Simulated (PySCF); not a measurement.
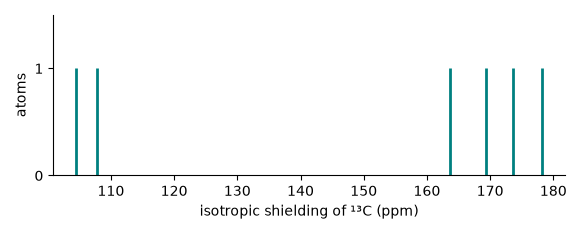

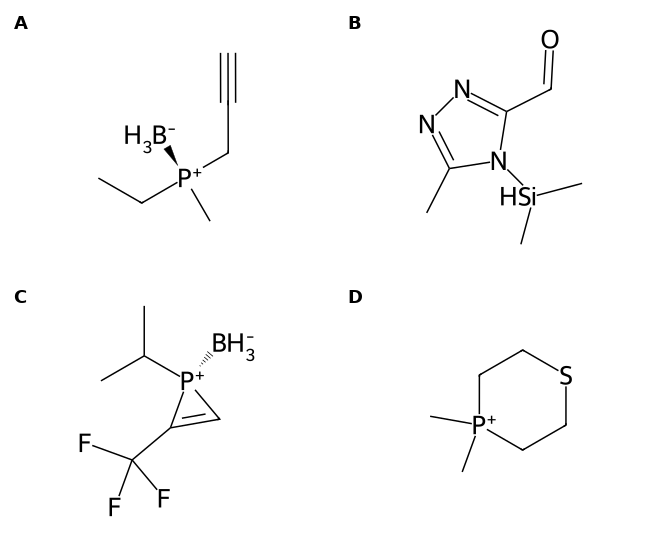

The sticks are computed shieldings of one of the molecules, for one fixed geometry (GFN2-xTB) with near-equal lines merged to their mean. Low shielding means a high chemical shift. Method: GIAO PBE0/pcSseg-1 NMR shielding, non-relativistic, gas phase (PySCF 2.14.0).

> Which molecule gives this pattern?

A, `[BH3-][P@@+](C)(CC)CC#C`. Its 6 C atoms give lines at 104.5, 107.9, 163.6, 169.4, 173.7, 178.1 ppm.

The geometry is semi-empirical. Around B, P, Si such bond lengths and angles can be off by a tenth of an ångström or more and by several degrees, and values that hang on the shape move with them.

Cost: 4 timed runs behind this (PBE0/pcSseg-1 NMR shielding; inputs of 22 atoms) needed 1.7 to 3.3 min of wall time each, on one thread (processor not recorded).
